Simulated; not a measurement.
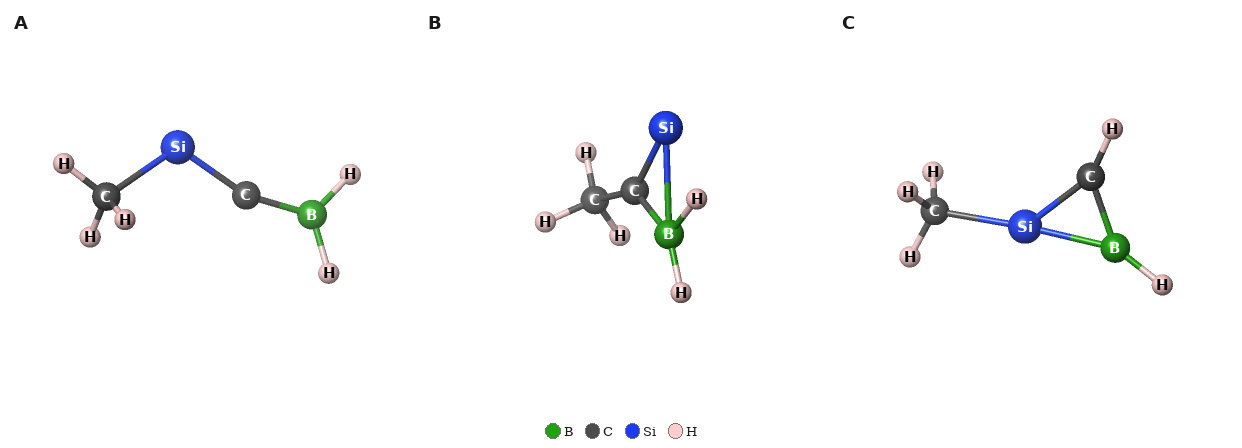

3 stationary structures of one formula. Geometries: PBE0-D4/def2-TZVP. Electronic energies: r2SCAN-D4/def2-TZVPP, without zero-point energy. No frequency run is at hand to confirm each as a minimum. Each is one conformer, not always the lowest.

### Rank them by energy, lowest first.

B is lowest; C lies 42.7 kJ/mol above it, A lies 161.7 kJ/mol above it.

Run times: 3 timed runs behind this (r2SCAN-D4/def2-TZVPP; inputs of 9 atoms) needed 3.6 to 4.6 s of wall time each, on 2 threads of Arm Neoverse V2. The hosts were shared, and the program was a development build.
